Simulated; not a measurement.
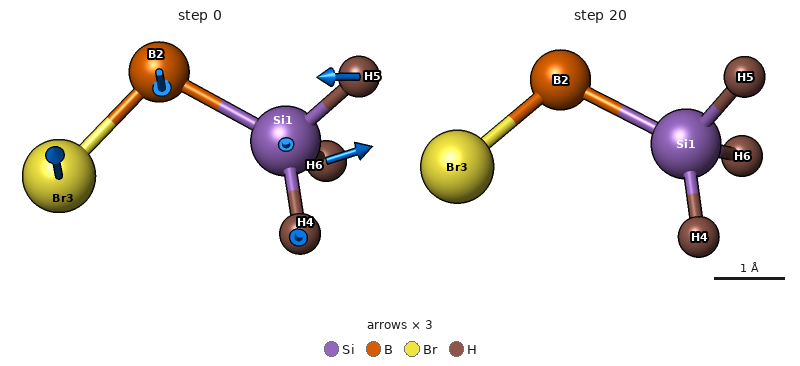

The structure of BSiH$_{3}$Br (charge −1) before (left) and after (right) a relaxation, at one scale. The blue arrows give the displacements, 3 times their true length.

A ball-and-stick model, seen from a free direction.

The calculation used RKS PBE0-D4/def2-TZVPD. Settings: force threshold 0.005 eV/Å; at most 200 steps.

Summarise the run.

The energy falls by 0.32 kcal/mol in 18 accepted moves (20 points after the start). Largest force component: 0.27 eV/Å at the start, 0.0038 eV/Å at the end. The line search rejected the trial steps at points 12, 18 of the run, counted from 0. The forces were under the threshold at step 14 (counted from 0), but the run went on from there. Br3 moves most after the best rigid fit: 0.33 Å. Largest moves by element: Br 0.33 Å, B 0.25 Å, H 0.24 Å, Si 0.10 Å. Near-neighbour distances that change, for instance: B2–Br3 2.071 → 2.048 Å, Si1–H4 1.541 → 1.521 Å, Si1–B2 2.087 → 2.067 Å, Si1–H6 1.527 → 1.508 Å. Among the angles between lasting bonds that change: B2–Si1–H5 112.0° → 108.7°, B2–Si1–H6 105.8° → 108.7°, Si1–B2–Br3 104.2° → 106.3°. Among other motions, groups turn about Si1–B2 by about 25°. The run took 98 s on 2 threads of Arm Neoverse V1, on a shared host.
